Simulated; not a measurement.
# Offsets and T(E) for GaN/AlN, part 4 of 5

Aim: the band alignment of GaN/AlN and what a thin layer of the second crystal passes. The lead is GaN zinc blende(001) and the layer set into it AlN zinc blende(001), on a common net of side 3.111 Å (-3.3 % and +0.0 % against typed lattice constants near PBE's). Layer spacings come from each crystal relaxed along the normal on that net, and the joins take bond lengths estimated from both crystals. The first steps treat the bulk crystals alone. PBEsol has lattice constants of its own, so the true strain differs. A measured valence offset exists (0.60 eV, GaN higher) and is compared at the end.

PBEsol DFT, plane waves, PAW files (the session's first sound run).

So far. Step 10 (Transmission through the layer, stack GaN 16 / AlN 12 …): At the listed wavevectors the lead's channels close after +0.04 eV and open again at +1.86 eV (grid energies). At +2.06 eV, 0.2 eV over the upper of these grid energies, the mean transmission is 0.0070, and at -0.16 eV it is 0.0013. In the worse lead the potential repeats within 1 meV, which the program lets pass.

**11. Side by side**

Times are for 8 threads of Arm Neoverse N1, shared host. The series side by side:

| no. | barrier thickness (Å) | potential step in the lower lead (meV) | time | memory (GiB) |
| --- | --- | --- | --- | --- |
| 1 | 2.22 | 1.3 | 20 s | 1.3 |
| 2 | 4.39 | 1.4 | 19 s | 1.3 |
| 3 | 8.75 | 1.2 | 26 s | 1.6 |
| 4 | 10.92 | 1.1 | 40 s | 2.0 |
| 5 | 13.1 | 1 | 38 s | 2.0 |

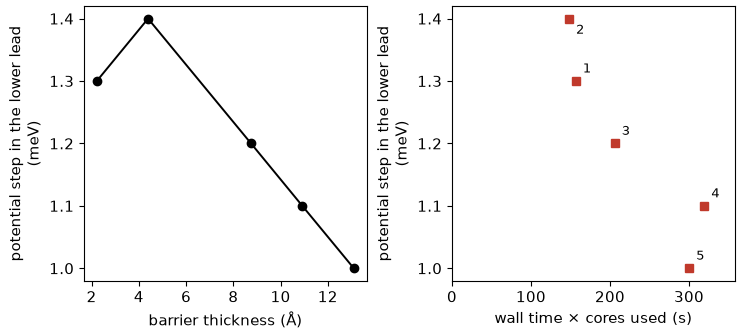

The series as plots; the last panel sets the first result against cost, with the runs numbered as in the table.

The runs together. The transmission, mean over the listed wavevectors by energy, zero at the highest filled level on the SCF mesh:

| energy (eV) | 2.22 | 4.39 | 8.75 | 10.92 | 13.1 |
| --- | --- | --- | --- | --- | --- |
| -1.500 | 2.19 | 1.95 | 2.11 | 2.06 | 2.86 |
| -1.360 | 2.15 | 1.68 | 2.46 | 1.82 | 1.82 |
| -1.220 | 2.10 | 1.44 | 1.65 | 2.38 | 1.80 |
| -1.010 | 2.02 | 1.15 | 0.463 | 0.328 | 0.247 |
| -0.520 | 1.71 | 0.711 | 0.140 | 0.0646 | 0.0300 |
| -0.030 | 0.267 | 0.0281 | 2.8e-4 | 2.7e-5 | 2.6e-6 |
| 0.530 | 0 | 0 | 0 | 0 | 0 |
| 1.020 | 0 | 0 | 0 | 0 | 0 |
| 1.510 | 0 | 0 | 0 | 0 | 0 |
| 2.000 | 0.669 | 0.278 | 0.0367 | 0.0119 | 0.00484 |
| 2.490 | 0.851 | 0.574 | 0.174 | 0.326 | 0.0229 |
| 2.910 | 0.877 | 0.692 | 0.315 | 0.220 | 0.128 |
| 2.980 | 0.875 | 0.714 | 0.354 | 0.260 | 0.152 |
| 3.470 | 1.18 | 0.908 | 0.897 | 0.822 | 1.22 |

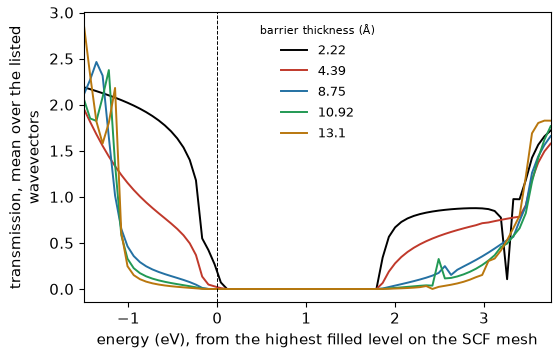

Transmission, mean over the listed wavevectors against energy.

**12. Band offsets**

This step: Band offsets by the line-up of averaged potentials, PBEsol DFT, plane waves, PAW files.

The middles of both crystals in the thickest stack are taken as bulk-like. The averaged potential there ties each bulk run's band edges to one scale.

align.yaml reads:

```yaml
offset:
  left: { bulk: { run: GaN.run }, window: [6.308, 10.91], period: 2.301 }
  right: { bulk: { run: AlN.run }, window: [22.198, 26.551], period: 2.1766 }
  interface: { run: b12.run, axis: 3 }
```

Launch:

```sh
> dft align-bands align.yaml -- --threads 8 --pin off
```

Numbers of over 12 decimals in the logs are rounded to 6 here.

Output:

```text
valence offset -1.055 eV, conduction offset +0.321 eV (right less left)
  left: levels by pbesol on the potential of pbesol; from 6.31 to 10.91 Å its average varies by 0.0016 eV and climbs by +0.0016; the bulk's density to 0.00 %
  right: levels by pbesol on the potential of pbesol; from 22.20 to 26.55 Å its average varies by 0.0019 eV and climbs by +0.0019; the bulk's density to 0.00 %
  line-up +0.0974 eV
```

Run time: 0.12 s. Hardware: 8 threads of Arm Neoverse N1, shared host.

Numbers from this step:

- valence-band offset: -1.055 eV
- conduction-band offset: 0.3212 eV
- line-up of the mean potentials: 0.09737 eV
- climb of the potential across the left window: 0.001636 eV
- climb of the potential across the right window: 0.001859 eV

The valence offset is -1.06 eV. Inside the windows the averaged potential varies by 0.0019 eV at most, within the program's limit of 0.03 eV. By hand: the valence edge lies +4.652 eV from the mean potential in the first crystal and +3.499 eV in the second, and the means differ by +0.097 eV across the join, so the offset is (+3.499) − (+4.652) + (+0.097) = -1.055 eV.

**13. The alignment as a diagram**

This step: Band alignment, PBEsol DFT, plane waves, PAW files.

No new run: the edges on one scale.

Band alignment, in eV, zero at the valence edge of the left side:

|  | conduction bottom | valence top |
| --- | --- | --- |
| GaN (PBEsol) | 1.75 | 0.00 |
| AlN (PBEsol) | 2.08 | -1.06 |

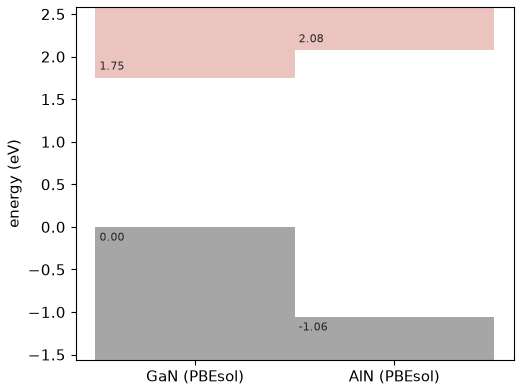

Band alignment. Shaded: valence and conduction bands.

**14. Relaxation**

This step: PBEsol DFT, plane waves, PAW files.

The stack is relaxed at a fixed cell, since the spacings at the joins were only estimated. The total length stays as laid. The atoms in the middle of the lead are held.

input.yaml reads:

```yaml
crystal:
  lattice:
    - [3.111, 0.0, 0.0]
    - [0.0, 3.111, 0.0]
    - [0.0, 0.0, 31.468323556]
  atoms:
    - { symbol: Ga, position: [0.0, 0.0, 0.0] }
    - { symbol: "N", position: [0.5, 0.0, 0.0365607301] }
    - { symbol: Ga, position: [0.5, 0.5, 0.0731214603] }
    - { symbol: "N", position: [0.0, 0.5, 0.1096821904] }
    - { symbol: Ga, position: [0.0, 0.0, 0.1462429206] }
    - { symbol: "N", position: [0.5, 0.0, 0.1828036507] }
    - { symbol: Ga, position: [0.5, 0.5, 0.2193643809] }
    - { symbol: "N", position: [0.0, 0.5, 0.255925111] }
    - { symbol: Ga, position: [0.0, 0.0, 0.2924858412] }
    - { symbol: "N", position: [0.5, 0.0, 0.3290465713] }
    - { symbol: Ga, position: [0.5, 0.5, 0.3656073015] }
    - { symbol: "N", position: [0.0, 0.5, 0.4021680316] }
    - { symbol: Ga, position: [0.0, 0.0, 0.4387287618] }
    - { symbol: "N", position: [0.5, 0.0, 0.4752894919] }
    - { symbol: Ga, position: [0.5, 0.5, 0.5118502221] }
    - { symbol: "N", position: [0.0, 0.5, 0.5484109522] }
    - { symbol: Al, position: [0.0, 0.0, 0.5837198474] }
    - { symbol: "N", position: [0.5, 0.0, 0.6183041475] }
    - { symbol: Al, position: [0.5, 0.5, 0.6528884477] }
    - { symbol: "N", position: [0.0, 0.5, 0.6874727478] }
    - { symbol: Al, position: [0.0, 0.0, 0.7220570479] }
    - { symbol: "N", position: [0.5, 0.0, 0.756641348] }
    - { symbol: Al, position: [0.5, 0.5, 0.7912256482] }
    - { symbol: "N", position: [0.0, 0.5, 0.8258099483] }
    - { symbol: Al, position: [0.0, 0.0, 0.8603942484] }
    - { symbol: "N", position: [0.5, 0.0, 0.8949785485] }
    - { symbol: Al, position: [0.5, 0.5, 0.9295628486] }
    - { symbol: "N", position: [0.0, 0.5, 0.9641471488] }
kpoints:
  mp_grid: { grid: [8, 8, 1] }
scf:
  occupations: { method: fixed }
  max_iter: 120
hamiltonian:
  xc: pbesol
output:
  eigenvalues: false
  forces: true
relax:
  f_tol: 0.03
  max_steps: 40
  constraints: [{ sites: [2, 3, 4, 5, 6, 7, 8, 9, 10, 11, 12, 13] }]
```

Launch:

```sh
> dft run input.yaml --threads 8 --pin off --max-ram 16384MiB --backend cpu --events-out ev --progress --plain --runs-dir out
```

Output:

```text
settings of this run that can trade accuracy for cost: output.eigenvalues: false. Do not mix this run's numbers with those of runs without the same settings; the input reference describes each key
[...]
Crystal: 28 atoms, lattice volume = 304.561 Å³
Basis set: ecut = 420 eV, 6001 PW (Γ), exchange–correlation on 48×48×432 points (8 copies of the dense FFT grid, shifted against one another)
Bands: 124, of which v1, the nominal top of the filled ones, is band 96 counted from 1 (95 counted from 0)
Symmetry: 4 space group operations
[...]
k-points: 25 of 64
[...]
SCF iter   1: F=—  HF=-38418.119429 eV  |F-HF|=—  |Δ(HF+E_count)|=         —  Δρ=1.12e-2  dr2=4.38e-1  ethr=1.77e-3  ⟨swp⟩=4.8  Hψ=10057  notcnv=0  defer=619
[...]
SCF iter   6: F=-38417.996441 eV  HF=-38417.996441 eV  |F-HF|=3.68e-7  |Δ(HF+E_count)|=   2.41e-5  Δρ=2.79e-5  dr2=1.36e-6  ethr=1.17e-8  ⟨swp⟩=4.0  Hψ=10220  notcnv=0
SCF 1 converged in 6 iterations: F = -38417.996441 eV  dr2 = 1.36e-6
[...]
relax step   1: F+E_penalty+E_count = -38417.99644111 eV  Δ(F+E_penalty+E_count) = +0.000e0 eV  max|allowed force component| = 5.827e-1 eV/Å  Δτ_max = 0.0000 Å  (6 SCF iters, dr2 threshold 2.25e-5 eV, accepted)
[...]
SCF iter   4: F=-38418.010399 eV  HF=-38418.010406 eV  |F-HF|=7.49e-6  |Δ(HF+E_count)|=   4.85e-5  Δρ=6.22e-5  dr2=1.37e-5  ethr=1.11e-8  ⟨swp⟩=2.8  Hψ=10861  notcnv=0
SCF 2 converged in 4 iterations: F = -38418.010399 eV  dr2 = 1.37e-5
relax step   2: F+E_penalty+E_count = -38418.01039876 eV  Δ(F+E_penalty+E_count) = -1.396e-2 eV  max|allowed force component| = 2.749e-1 eV/Å  Δτ_max = 0.0195 Å  (4 SCF iters, dr2 threshold 2.12e-5 eV, accepted)
SCF iter   1: F=—  HF=-38418.014786 eV  |F-HF|=—  |Δ(HF+E_count)|=         —  Δρ=9.64e-4  dr2=3.63e-3  ethr=1.60e-5  ⟨swp⟩=3.6  Hψ=6085  notcnv=0  defer=550
[...]
SCF iter   5: F=-38418.014009 eV  HF=-38418.014009 eV  |F-HF|=7.65e-7  |Δ(HF+E_count)|=   9.70e-7  Δρ=1.75e-5  dr2=7.95e-7  ethr=2.46e-9  ⟨swp⟩=4.0  Hψ=9617  notcnv=0
SCF 3 converged in 5 iterations: F = -38418.014009 eV  dr2 = 7.95e-7
relax step   3: F+E_penalty+E_count = -38418.01400867 eV  Δ(F+E_penalty+E_count) = -3.610e-3 eV  max|allowed force component| = 4.451e-3 eV/Å  Δτ_max = 0.0149 Å  (5 SCF iters, dr2 threshold 4.72e-6 eV, accepted)
[...]
SCF iter   3: F=-38418.014009 eV  HF=-38418.014009 eV  |F-HF|=1.15e-9  |Δ(HF+E_count)|=   1.87e-9  Δρ=4.20e-6  dr2=5.21e-8  ethr=5.21e-11  ⟨swp⟩=3.5  Hψ=8219  notcnv=0
SCF 4 converged in 3 iterations: F = -38418.014009 eV  dr2 = 5.21e-8
relax step   4: F+E_penalty+E_count = -38418.01400920 eV  Δ(F+E_penalty+E_count) = -5.260e-7 eV  max|allowed force component| = 4.432e-3 eV/Å  Δτ_max = 0.0000 Å  (3 SCF iters, accepted)
SCF converged after 3 iterations
Free energy (F): -38418.014009 eV
[...]
Internal energy: -38418.014009 eV  (E = F + TS)
E sigma→0 (E₀):  -38418.014009 eV
Fermi energy:    8.945080 eV
[...]
--- Forces (eV/Å), atoms counted from 1 ---
  atom   1  Ga     0.00000000     0.00000000    -0.00010817
  atom   2  N      0.00000000     0.00000000     0.00192985
  atom   3  Ga     0.00000000     0.00000000    -0.00292482
  atom   4  N      0.00000000     0.00000000    -0.00120674
  atom   5  Ga     0.00000000     0.00000000     0.00030263
  atom   6  N      0.00000000     0.00000000    -0.00016408
  atom   7  Ga     0.00000000     0.00000000     0.00015276
  atom   8  N      0.00000000     0.00000000    -0.00000783
  atom   9  Ga     0.00000000     0.00000000    -0.00008974
  atom  10  N      0.00000000     0.00000000     0.00015199
  atom  11  Ga     0.00000000     0.00000000    -0.00024997
  atom  12  N      0.00000000     0.00000000     0.00124157
  atom  13  Ga     0.00000000     0.00000000     0.00513503
  atom  14  N      0.00000000     0.00000000    -0.00034601
  atom  15  Ga     0.00000000     0.00000000     0.00153562
  atom  16  N      0.00000000     0.00000000     0.00443231
  atom  17  Al     0.00000000     0.00000000    -0.00128692
  atom  18  N      0.00000000     0.00000000    -0.00113819
  atom  19  Al     0.00000000     0.00000000    -0.00159639
  atom  20  N      0.00000000     0.00000000    -0.00001164
  atom  21  Al     0.00000000     0.00000000    -0.00078017
  atom  22  N      0.00000000     0.00000000    -0.00023369
  atom  23  Al     0.00000000     0.00000000    -0.00106779
  atom  24  N      0.00000000     0.00000000    -0.00022039
  atom  25  Al     0.00000000     0.00000000    -0.00011543
  atom  26  N      0.00000000     0.00000000    -0.00082663
  atom  27  Al     0.00000000     0.00000000     0.00087368
  atom  28  N      0.00000000     0.00000000    -0.00352213
  max |Σ_I F_I| component: 1.41e-4 eV/Å
--- Relaxed structure (4 steps of the walk, 4 accepted, 0 SCFs on fresh bases) ---
  F+E_penalty+E_count = -38418.01400920 eV   max|allowed force component| = 4.432e-3 eV/Å
  atoms:
    - { symbol: Ga, position: [0.0, 0.0, -4.890535003286378e-5] }
    - { symbol: N, position: [0.5, 0.0, 0.036565] }
    - { symbol: Ga, position: [0.5, 0.5, 0.073121] }
    - { symbol: N, position: [0.0, 0.5, 0.1096821904] }
    - { symbol: Ga, position: [0.0, 0.0, 0.146243] }
    - { symbol: N, position: [0.5, 0.0, 0.1828036507] }
    - { symbol: Ga, position: [0.5, 0.5, 0.219364] }
    - { symbol: N, position: [0.0, 0.5, 0.255925111] }
    - { symbol: Ga, position: [0.0, 0.0, 0.292486] }
    - { symbol: N, position: [0.5, 0.0, 0.329047] }
    - { symbol: Ga, position: [0.5, 0.5, 0.365607] }
    - { symbol: N, position: [0.0, 0.5, 0.402168] }
    - { symbol: Ga, position: [0.0, 0.0, 0.438729] }
    - { symbol: N, position: [0.5, 0.0, 0.475289] }
    - { symbol: Ga, position: [0.5, 0.5, 0.511910] }
    - { symbol: N, position: [0.0, 0.5, 0.548816] }
    - { symbol: Al, position: [0.0, 0.0, 0.583004] }
    - { symbol: N, position: [0.5, 0.0, 0.617549] }
    - { symbol: Al, position: [0.5, 0.5, 0.652156] }
    - { symbol: N, position: [0.0, 0.5, 0.686758] }
    - { symbol: Al, position: [0.0, 0.0, 0.721358] }
    - { symbol: N, position: [0.5, 0.0, 0.755957] }
    - { symbol: Al, position: [0.5, 0.5, 0.790555] }
    - { symbol: N, position: [0.0, 0.5, 0.825151] }
    - { symbol: Al, position: [0.0, 0.0, 0.859748] }
    - { symbol: N, position: [0.5, 0.0, 0.894347] }
    - { symbol: Al, position: [0.5, 0.5, 0.928880] }
    - { symbol: N, position: [0.0, 0.5, 0.963056] }
[...]
```

It took 58 s on 8 threads; peak memory 1.8 GiB; 7.5 min of CPU time.

Step by step:

| step | energy less that of the first step (eV) | largest force component (eV/Å) |
| --- | --- | --- |
| 1 | 0.0000 | 0.5827 |
| 2 | -0.0140 | 0.2749 |
| 3 | -0.0176 | 0.0045 |
| 4 | -0.0176 | 0.0044 |

The run keeps the 4 symmetry operations that it works with, so distortions that break them were not tested.

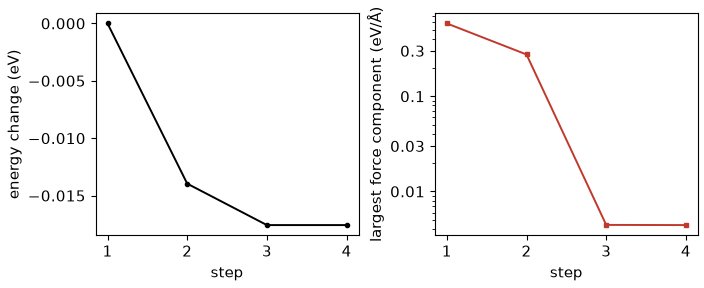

Energy and largest force along the relaxation.

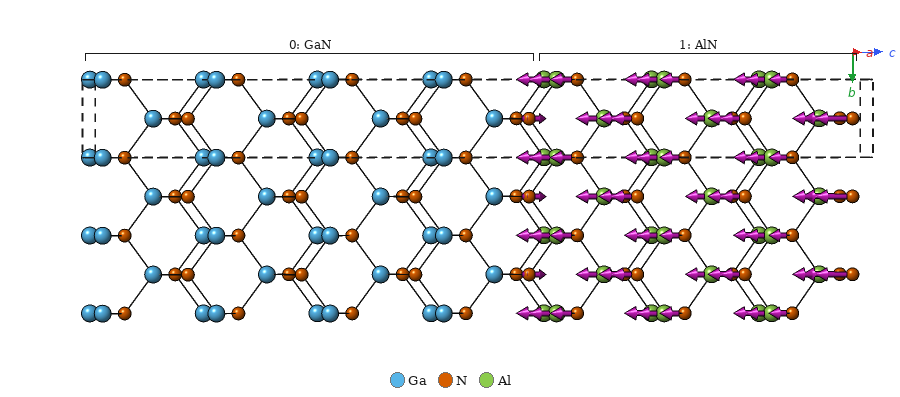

Displacements in the relaxation, exaggerated; the longest in the cell stands for 0.03 Å. 1×3×1 cells are drawn. Some periodic images of atoms are drawn too.

The atoms that moved most (Å):

| atom | dx | dy | dz | length |
| --- | --- | --- | --- | --- |
| N28 | 0.000 | 0.000 | -0.034 | 0.034 |
| N18 | 0.000 | 0.000 | -0.024 | 0.024 |
| Al19 | 0.000 | 0.000 | -0.023 | 0.023 |
| Al17 | 0.000 | 0.000 | -0.023 | 0.023 |
| N20 | 0.000 | 0.000 | -0.022 | 0.022 |
| Al21 | 0.000 | 0.000 | -0.022 | 0.022 |
| N22 | 0.000 | 0.000 | -0.022 | 0.022 |
| Al27 | 0.000 | 0.000 | -0.021 | 0.021 |

Final coordinates:

```xyz
28
Lattice="3.1110 0.0000 0.0000 0.0000 3.1110 0.0000 0.0000 0.0000 31.4683" Properties=species:S:1:pos:R:3 pbc="T T T"
Ga    0.0000    0.0000   -0.0015
N     1.5555    0.0000    1.1506
Ga    1.5555    1.5555    2.3010
N     0.0000    1.5555    3.4515
Ga    0.0000    0.0000    4.6020
N     1.5555    0.0000    5.7525
Ga    1.5555    1.5555    6.9030
N     0.0000    1.5555    8.0535
Ga    0.0000    0.0000    9.2040
N     1.5555    0.0000   10.3545
Ga    1.5555    1.5555   11.5050
N     0.0000    1.5555   12.6556
Ga    0.0000    0.0000   13.8061
N     1.5555    0.0000   14.9566
Ga    1.5555    1.5555   16.1090
N     0.0000    1.5555   17.2703
Al    0.0000    0.0000   18.3462
N     1.5555    0.0000   19.4332
Al    1.5555    1.5555   20.5223
N     0.0000    1.5555   21.6111
Al    0.0000    0.0000   22.6999
N     1.5555    0.0000   23.7887
Al    1.5555    1.5555   24.8774
N     0.0000    1.5555   25.9661
Al    0.0000    0.0000   27.0548
N     1.5555    0.0000   28.1436
Al    1.5555    1.5555   29.2303
N     0.0000    1.5555   30.3057
```

This step gave:

```yaml
free_energy: -38418.0140 eV
fermi_energy: 8.945 eV
```

The largest force component on a free atom ends at 0.0044 eV/Å.

(Continued in part 5 of 5.)

[Logs are printed without paths, hosts, clocks, repeated set-up lines and the standing remarks that a program may print on its own settings, such as how far it seeks lower states.]

[Hosts, paths, dates, database ids (printed as entryN), source tags and the programs' standing remarks are cut or masked in the printed files.]
